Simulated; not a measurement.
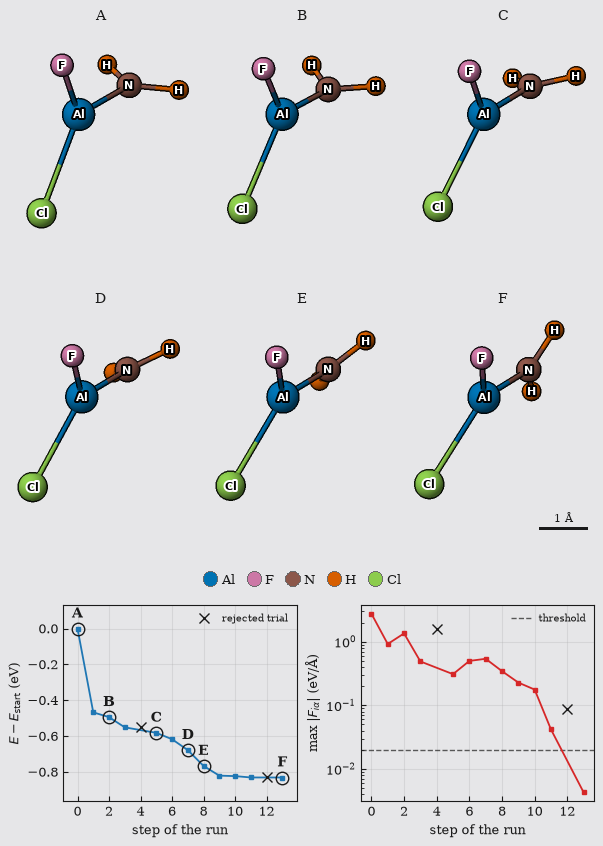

Frames of a relaxation of AlNH2ClF, marked on the history of the run. Style: ball-and-stick. Shown from a free direction.

The run prepares the start of a later molecular dynamics calculation, from a guessed geometry.

Method: RHF/6-31G.

Input
```yaml
crystal:
  periodic: [false, false, false]
  atoms:
    - { symbol: Al, position_ang: [0.0, 0.0, 0.0] }
    - { symbol: F, position_ang: [0.0, 0.0, 1.69] }
    - { symbol: "N", position_ang: [1.6627, 0.0, -0.96] }
    - { symbol: H, position_ang: [2.1293, -0.9179, -1.2118] }
    - { symbol: H, position_ang: [2.1141, 0.9179, -1.2382] }
    - { symbol: Cl, position_ang: [-1.9312, 0.0, -1.115] }
basis:
  gaussian: { orbitals: "6-31G" }
hamiltonian:
  xc: hf
relax:
  f_tol: 0.02
  max_steps: 40
```

Run as
```bash
dft run input.yaml --threads 1 --pin off --max-ram 2048MiB --backend cpu --events-out ev --progress --plain --runs-dir out
```

### What happens along the run?

After 11 accepted moves (13 points after the start) the energy has fallen by 0.831 eV. The largest force component goes from 2.8 to 0.0043 eV/Å. The line search rejected the trial steps at points 4, 12 of the run, counted from 0. The largest move after the best rigid fit is that of H4, 1.06 Å. By element the largest moves are H 1.06 Å, F 0.45 Å, Cl 0.45 Å, Al 0.09 Å, N 0.08 Å. Some distances before and after: Al1–N3 1.920 → 1.758 Å, N3–H4 1.060 → 0.997 Å, Al1–Cl6 2.230 → 2.173 Å, Al1–F2 1.690 → 1.681 Å. Among the angles between lasting bonds that change: H4–N3–H5 120.0° → 111.4°, Al1–N3–H4 120.0° → 124.2°, F2–Al1–Cl6 120.0° → 117.4°. Among other motions, groups turn about Al1–N3 by about 90°. From step 0 to 2: H4 moves most (0.12 Å), energy −0.494 eV. From step 2 to 5: H5 moves most (0.29 Å), energy −0.088 eV. From step 5 to 7: H5 moves most (0.25 Å), energy −0.096 eV. From step 7 to 8: H atoms move most (0.20 Å), energy −0.088 eV. From step 8 to 13: H4 moves most (0.31 Å), energy −0.065 eV.

```tsv
step	E − E(0), eV	largest force component, eV/Å	note
0	0.0000	2.7562	
1	-0.4674	0.9199	
2	-0.4943	1.3505	
3	-0.5512	0.4897	
4	-0.5471	1.5684	rejected
5	-0.5818	0.3089	
6	-0.6174	0.4988	
7	-0.6783	0.5390	
8	-0.7664	0.3444	
9	-0.8207	0.2280	
10	-0.8233	0.1768	
11	-0.8309	0.0418	
12	-0.8308	0.0888	rejected
13	-0.8311	0.0043
```

Limits of the set-up: the basis has no polarisation functions, which atoms past neon need; Hartree-Fock leaves out electron correlation.

Cost: the run behind this (6 atoms in its input) took 17 s on one thread of Arm Neoverse V2, with a peak memory of 0.13 GiB. The host was shared with other jobs. The program was a development build.
